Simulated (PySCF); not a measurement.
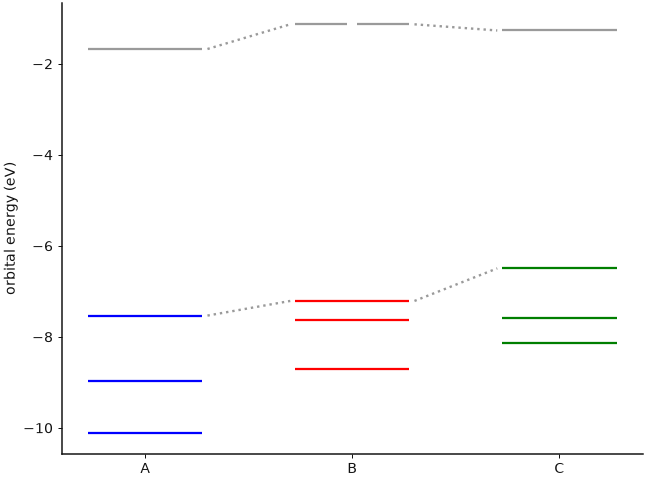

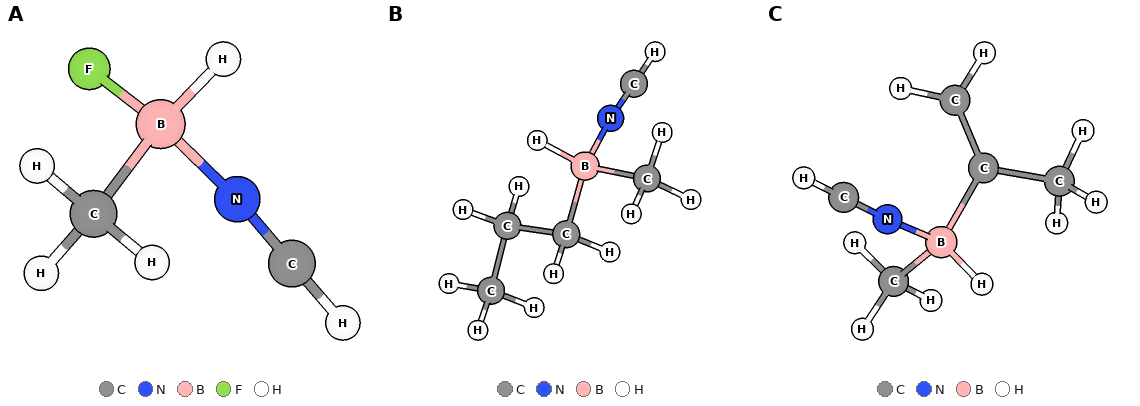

Related molecules: A is C₂H₅BFN, SMILES C#[N+][B@H-](C)F; B is C₅H₁₂BN, SMILES C#[N+][B@H-](C)CCC; C is C₅H₁₀BN, SMILES C#[N+][B@@H-](C)C(=C)C. Frontier orbital energies, PBE0/def2-SVPD, PySCF, at a GFN2-xTB geometry (no frequency check); drawn are at most three filled levels and, in grey, the LUMO with any level within 0.03 eV of it; dotted lines join the HOMOs and the LUMOs.

Question: What does the change do to the frontier levels?

Answer: From A to B the HOMO rises by 0.32 eV and the LUMO rises by 0.54 eV, so the separation goes from 5.86 to 6.08 eV. From A to C the HOMO rises by 1.04 eV and the LUMO rises by 0.41 eV, so the separation goes from 5.86 to 5.23 eV.

Caveats, for all or some of the runs: one conformer of a flexible molecule; the tight-binding geometry is rougher than a DFT one and adds to the error.

Timing: 3 timed runs behind this (TDDFT PBE0/def2-SVPD; inputs of 10 to 19 atoms) needed 25 to 81 s of wall time each, on one thread of Arm Neoverse N1. The hosts were shared, so the times are rough.
